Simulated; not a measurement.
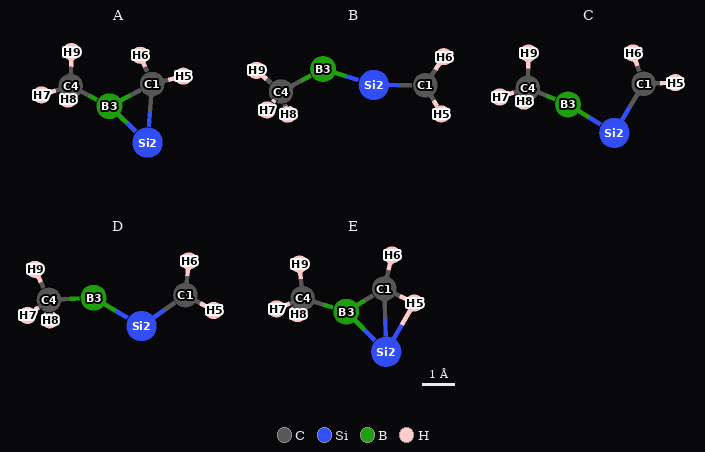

5 geometries from one relaxation of C2H5BSi, in shuffled order. Style: ball-and-stick. Shown at a tilt.

Level of theory: RKS PBE0-D4/def2-TZVP. Settings: force threshold 0.005 eV/Å; at most 200 steps.

Question: Put them in the order of the run, from the start to the converged end.

Answer: B, D, C, A, E. They are steps 0, 6, 15, 23, 41, at +2.212 eV, +1.583 eV, +1.491 eV, +0.261 eV relative to the last. The largest moves after the best rigid fit, 1.84 Å, are those of Si2 and H6. Largest moves by element: Si 1.84 Å, H 1.82 Å, C 1.43 Å, B 1.30 Å. Near-neighbour distances that change, for instance: C1–B3 3.550 → 1.466 Å, Si2–H5 2.514 → 1.790 Å, C1–Si2 1.758 → 2.006 Å, Si2–B3 1.826 → 1.899 Å. New bonds form: C1–B3 (3.55 → 1.47 Å). Among the angles between lasting bonds that change: C1–Si2–B3 164.3° → 44.0°, Si2–C1–H5 122.9° → 62.4°, Si2–C1–H6 122.4° → 164.4°. After 39 accepted moves (41 points after the start) the energy has fallen by 2.212 eV. Largest force component: 1.9 eV/Å at the start, 0.0022 eV/Å at the end. The line search rejected the trial steps at points 8, 20 of the run.

Time and hardware: the PBE0-D4/def2-TZVP relaxation behind this (9 atoms in its input) needed 2 min of wall time on 2 threads of Arm Neoverse V2. Command: `dft run in.yaml --threads 2 --pin off --events-out ev --progress --plain --max-ram 4352MiB`. The host was shared, so the time is rough. The program was a development build.
